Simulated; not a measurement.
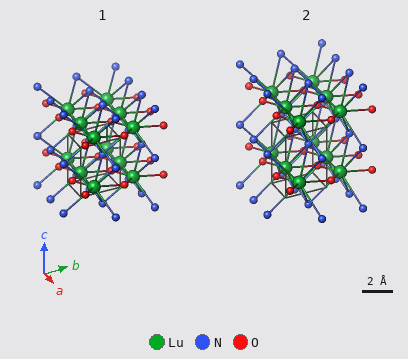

Two geometries of solid LuNO (a generated structure, set up in P-6m2) (coarse preliminary run), drawn at one scale. One is the start of a relaxation, the other its converged end. A ball-and-stick model of the cell of the calculation, repeated 2 × 1 × 2 with one cell outlined, seen slightly off an axis.

The calculation used an electronic-structure code, DFT PBE, scalar-relativistic, plane waves, PAW. (plane-wave cutoff 420 eV; k-point mesh 6 × 6 × 4; occupations gaussian; smearing width 0.1 eV; no spin polarisation; cell and atoms relaxed; force threshold 0.04 eV/Å; at most 70 steps)

Which of the two is the end point?

Answer. Structure 1 is the relaxed one. The atoms keep their places relative to the cell (all moves are under 0.005 Å). The drawn cell changes as follows: a = b 3.804 → 3.630 Å (−4.6 %), c 4.193 → 3.413 Å (−18.6 %); the volume changes by −25.9 %. Some distances before and after: Lu–Lu 4.193 → 3.413 Å, Lu–N 3.036 → 2.702 Å, Lu–O 2.196 → 2.096 Å. Among the angles between lasting bonds that change: Lu–N–Lu 87.3° → 78.3°, Lu–N–Lu 77.6° → 84.4°, Lu–N–Lu 137.6° → 134.4°. The space group stays P-6m2 (No. 187). The energy falls by 0.799 eV per cell of the calculation in 6 accepted moves (8 points after the start). All forces vanish by symmetry, so only the cell relaxes. The pressure goes from −15.15 to 0.05 GPa. At 2 points the geometry stayed and the basis and grid were re-selected for the new cell (energy shift of 12.3 meV per cell of the calculation at most each time). The run took 36 s on 1 thread of AMD EPYC 7R43 64-Core Processor (Zen 3), with other jobs on the host, peak memory 0.4 GiB.

Limits of the set-up: the k-point mesh may be coarse for a cell with partly filled bands.
